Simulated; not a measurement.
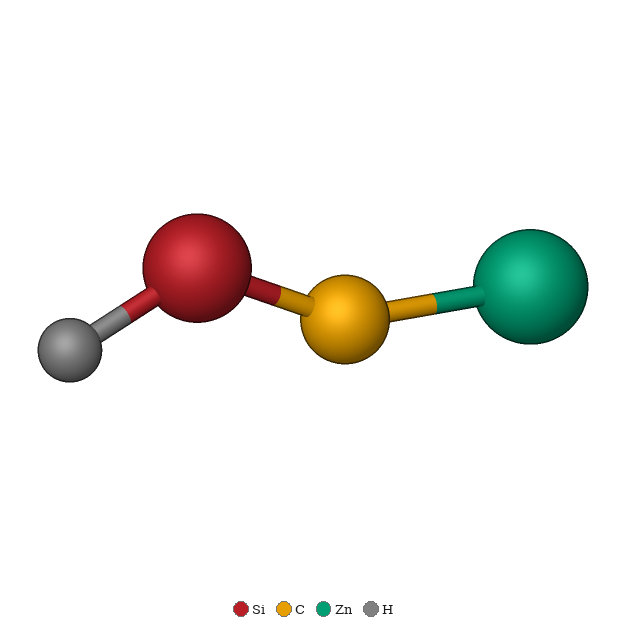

Rendered structure (ball-and-stick style). Every bond is drawn as one stick, whatever its order.

The species is neutral and a spin doublet. The computed structure is the end point of a PBE0-D4/def2-TZVP optimisation. No frequency run is at hand to confirm it as a minimum.

### Give the formula.

CHSiZn, 4 atoms: 1 carbon, 1 hydrogen, 1 silicon and 1 zinc.

### Count the bonded pairs by element.

1 C–Si, 1 C–Zn, 1 Si–H.

### What is its SMILES?

[SiH]#[C][Zn]

The PBE0-D4/def2-TZVP relaxation behind this (4 atoms in its input) took 1.8 min (wall time) on 2 threads of Arm Neoverse V2. The host was shared with other jobs. The program was a development build.
